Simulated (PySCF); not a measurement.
# C$_{2}$H$_{8}$N$_{2}$OSi$_{2}$ (SMILES CO[SiH2]N[SiH2]C#N): what the fields show

```json
{"atom": "C", "x (Å)": "-3.1022", "y (Å)": "0.3625", "z (Å)": "-0.5102"}
{"atom": "O", "x (Å)": "-1.7030", "y (Å)": "0.4126", "z (Å)": "-0.5323"}
{"atom": "Si", "x (Å)": "-0.6903", "y (Å)": "-0.3766", "z (Å)": "0.5143"}
{"atom": "N", "x (Å)": "0.8875", "y (Å)": "0.0743", "z (Å)": "-0.0517"}
{"atom": "Si", "x (Å)": "2.4752", "y (Å)": "-0.3595", "z (Å)": "0.4624"}
{"atom": "C", "x (Å)": "3.6485", "y (Å)": "0.5313", "z (Å)": "-0.6768"}
{"atom": "N", "x (Å)": "4.3728", "y (Å)": "1.0889", "z (Å)": "-1.3902"}
{"atom": "H", "x (Å)": "-3.4829", "y (Å)": "-0.6708", "z (Å)": "-0.6026"}
{"atom": "H", "x (Å)": "-3.5171", "y (Å)": "0.8006", "z (Å)": "0.4158"}
{"atom": "H", "x (Å)": "-3.4888", "y (Å)": "0.9423", "z (Å)": "-1.3616"}
{"atom": "H", "x (Å)": "-0.8977", "y (Å)": "-1.8579", "z (Å)": "0.4555"}
{"atom": "H", "x (Å)": "-0.9232", "y (Å)": "0.0594", "z (Å)": "1.9271"}
{"atom": "H", "x (Å)": "0.8372", "y (Å)": "0.7128", "z (Å)": "-0.8442"}
{"atom": "H", "x (Å)": "2.7696", "y (Å)": "-1.8151", "z (Å)": "0.3387"}
{"atom": "H", "x (Å)": "2.8019", "y (Å)": "0.0773", "z (Å)": "1.8490"}
```

Geometry: PBE0-D3(BJ)/def2-SVP.

Level of theory: B3LYP/def2-SVPD, SCF density, gas phase in PySCF.

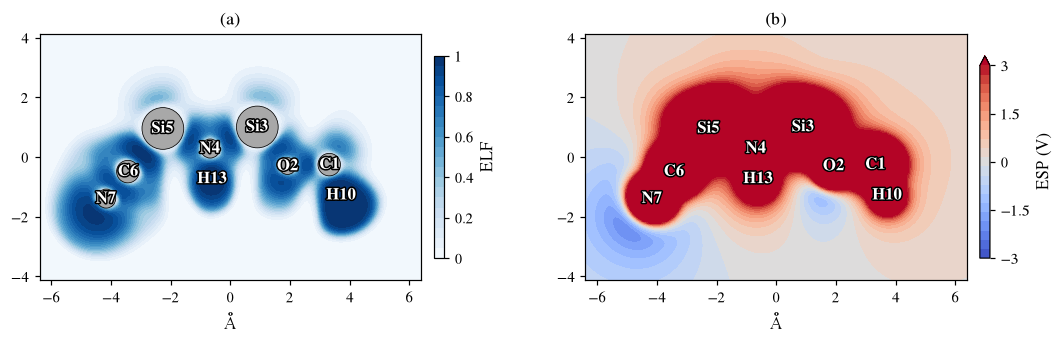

Figure 1. (a) ELF; (b) electrostatic potential on the plane of atoms Si3, N4 and Si5. Grey discs cover the atomic cores in the ELF map.

Q: What does the map show?

A: Atoms in the plane: C, O, Si, N and H.
C–N (1.16 Å): the ELF peaks at about 0.85 between the atoms (a short, multiple covalent bond).
C–O (1.40 Å): the ELF peaks at about 0.90 between the atoms (a polar covalent bond).
Si–O (1.66 Å): the ELF peaks at about 0.85 between the atoms, as expected for a polar covalent bond.
Si–N (1.72 Å): the ELF peaks at about 0.90 between the atoms, as expected for a shared but strongly polarised pair.
C–Si (1.86 Å): the ELF peaks at about 1 between the atoms (a covalent bond).
The ELF also peaks beside N7 and O2, away from the bonds: lone-pair regions.
In this plane, outside the dense part of the molecule, the potential is most negative (−2.0 V) near N7.

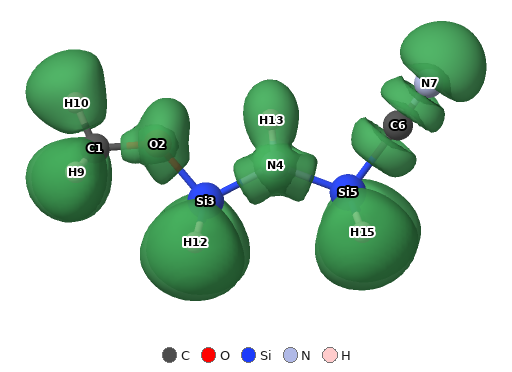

Figure 2. Isosurface of the electron localisation function at 0.75 (green), seen across its widest extent. Core shells and regions of very low density are left out.

Q: Describe the localisation domains.

A: At this value the surface marks out one region between bonded C–N atoms (shared pairs), one region between bonded C–Si atoms (shared pairs), seven regions around hydrogen nuclei, one region on O in which the atom's valence shell and bonds are merged, one lobe on N, pointing away from the bonds (lone pairs) and one joined region spread over several atoms (H, N), in which their bonds and any lone pairs are merged.

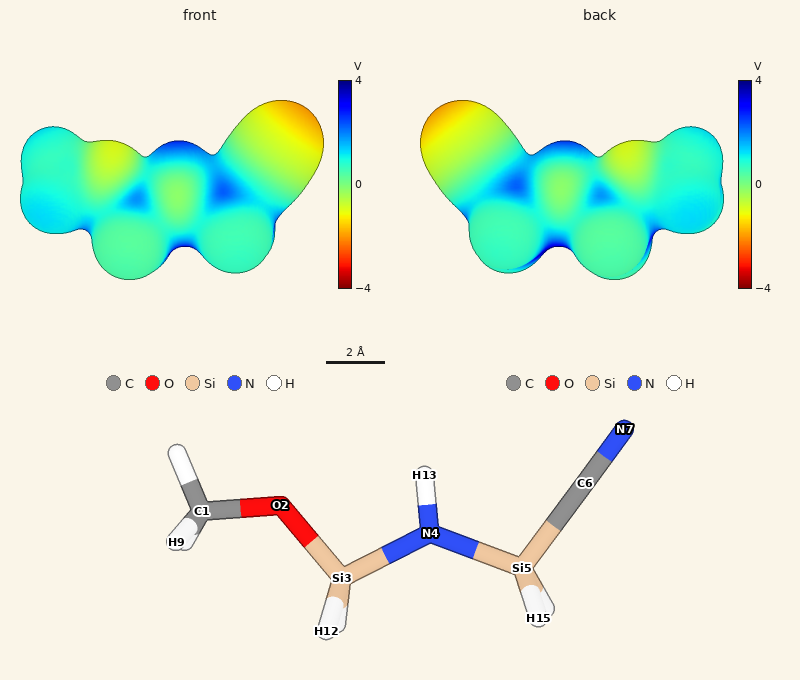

Figure 3. The molecular electrostatic potential painted on the density surface at 0.004 e/bohr³, seen from the front and from behind; red is negative and blue positive. The bare structure is drawn below in the same view.

Q: Where is the surface potential most negative and most positive?

A: The most negative region (about −1.9 V, or −44 kcal/mol for a unit charge) lies over N7, the most positive (about +3.3 V, or +76 kcal/mol for a unit charge) over Si3 and Si5. N7 is a likely acceptor of a hydrogen bond.

Q: How polar is the molecule by this calculation?

A: Its dipole moment is 4.46 D.

Run time: the TDDFT B3LYP/def2-SVPD run behind this (15 atoms in its input) took 28 s (wall time) on one thread of Intel Xeon 6975P-C, with a peak memory of 0.92 GiB. The host was shared, so the time is rough.
